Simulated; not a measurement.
Sc$_{2}$SnS$_{4}$

The calculation's input:

```
crystal:
  lattice:
    - [-2.5219315605, 2.5219315605, 6.4219419839]
    - [2.5219315605, -2.5219315605, 6.4219419839]
    - [2.5219315605, 2.5219315605, -6.4219419839]
  atoms:
    - { symbol: Sc, position: [0.6209642357, 0.6209642357, 0.0] }
    - { symbol: Sc, position: [0.3790357643, 0.3790357643, 0.0] }
    - { symbol: Sn, position: [0.0, 0.0, 0.0] }
    - { symbol: S, position: [0.0, 0.5, 0.5] }
    - { symbol: S, position: [0.5, 0.0, 0.5] }
    - { symbol: S, position: [0.7975156357, 0.7975156357, 0.0] }
    - { symbol: S, position: [0.2024843643, 0.2024843643, 0.0] }
kpoints:
  mp_grid: { grid: [6, 6, 6] }
hamiltonian:
  xc: r2scan
  dispersion: rvv10
scf:
  occupations: { method: fermi_dirac, width: 0.03 }
relax:
  f_tol: 0.01
  cell: {}
  max_steps: 120
output:
  write_density: true
  write_potential: true
  elf: true
  volumetric_format: npy
```

Command:

```sh
dft run input.yaml --threads 4 --pin off --max-ram 4608MiB --backend cpu --events-out ev --progress --plain --runs-dir out
```

Below, planes, directions and counts refer to the conventional cell (a = 5.06 Å, b = 5.06 Å, c = 12.91 Å, α = 90.00°, β = 90.00°, γ = 90.00°).

The fields are those of the run's last geometry, not of the input's.

Space group I4/mmm; a cell that goes back to a database of computed crystals (as listed there, or changed since), not necessarily the ambient phase; started from the K2MgH4-139 prototype, which need not be the ambient phase.

Computed with an electronic-structure code, DFT, r2SCAN+rVV10, plane waves, PAW.

The density is the valence pseudo-density of a PAW calculation; it isn't the true density close to the nuclei.

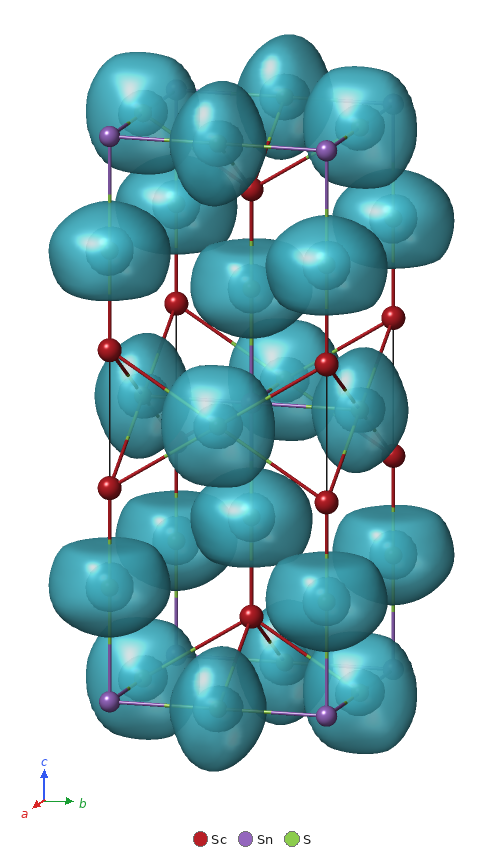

Figure 1. Isosurface of the electron localisation function at 0.7 (cyan), seen slightly off an axis. Only the valence region is drawn (cores and ρ < 0.01 e/Å³ removed). Sticks mark near contacts.

Q: Describe the localisation domains.

A: The ELF exceeds this value in eight regions wrapped around S (the valence shell of each), counted in one cell of 14 atoms. Any copies at cell faces, edges or corners count once. Profiles from the grid: Sc–S (2.27 Å): the ELF peaks at about 0.85 in the valence shell of S, 0.8 Å from its nucleus, and is about 0.45 at the midpoint. Sn–S (2.53 Å): the ELF peaks at about 0.85 in the valence shell of S, 0.8 Å from its nucleus, and is about 0.50 at the midpoint.

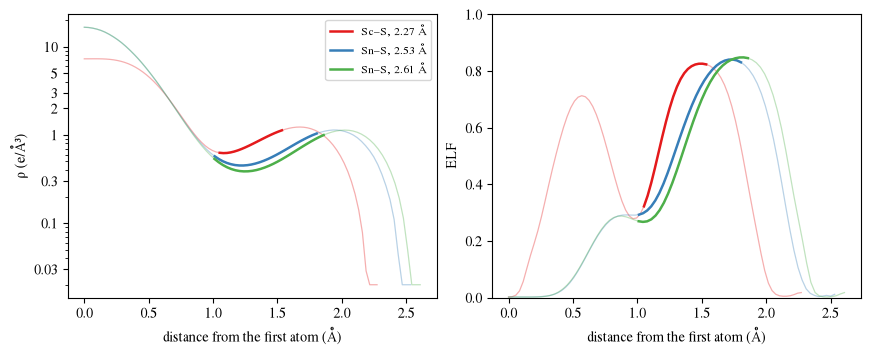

Figure 2. Valence electron density and electron localisation function along straight lines between neighbouring atoms. Thin, pale parts lie inside the atomic spheres.

Q: What can be read from the curves?

A: Sc–S (2.27 Å): ρ at the midpoint is about 0.63 e/Å³; the ELF peaks at about 0.85 in the valence shell of S, 0.8 Å from its nucleus, and is about 0.45 at the midpoint.
Sn–S (2.53 Å): the density is about 0.45 e/Å³ at the midpoint; the ELF peaks at about 0.85 in the valence shell of S, 0.8 Å from its nucleus, and is about 0.50 at the midpoint.
Sn–S (2.61 Å): ρ is about 0.39 e/Å³ halfway; the ELF peaks at about 0.85 in the valence shell of S, 0.8 Å from its nucleus, and is about 0.45 at the midpoint.

The r2SCAN+rVV10 relaxation behind this (7 atoms in its input) took 2.1 min of wall time on 4 threads of Arm Neoverse V1, with a peak memory of 1.9 GiB. The host was shared with other jobs. The program was a development build.
